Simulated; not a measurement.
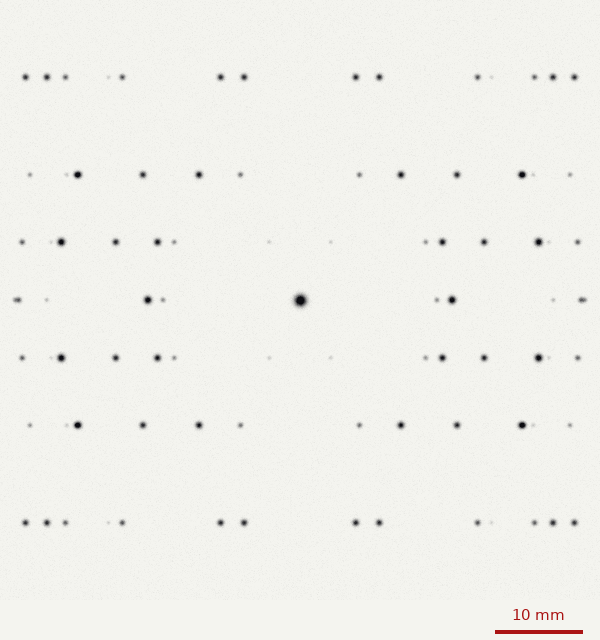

Simulated X-ray rotation photograph: Fe Kα radiation (λ = 1.9373 Å), cylindrical film of radius 30.0 mm unrolled, rotation axis vertical and normal to the beam, kinematic intensities without Lorentz or polarisation factors, the film spanning ±63° about the beam; spots down to d = 1.74 Å.

Question: Measure the layer lines and find the identity period along the axis.

Answer: The first layer line lies 6.7 mm from the equator, so tan ν = 0.222, sin ν = 0.216 and the period is λ/sin ν = 8.95 Å. Further lines follow at 14.4, 25.6 mm.

The crystal is Ac2TeO2, space group P-3m1 (No. 164), a = 4.31 Å, c = 7.84 Å (hexagonal axes). Structure: the geometry relaxed at fixed volume with DFT r2SCAN, scalar-relativistic, plane waves, PAW; the starting structure was generated, so it need not be a known form of this composition.

Question: About which axis was it rotated?

Answer: About [101] (or an equivalent direction), whose length in the conventional cell is 8.949 Å.

The r2SCAN fixed-volume relaxation behind this (5 atoms in its input) took 62 s (wall time) on 8 threads (processor not recorded). The program was a development build.
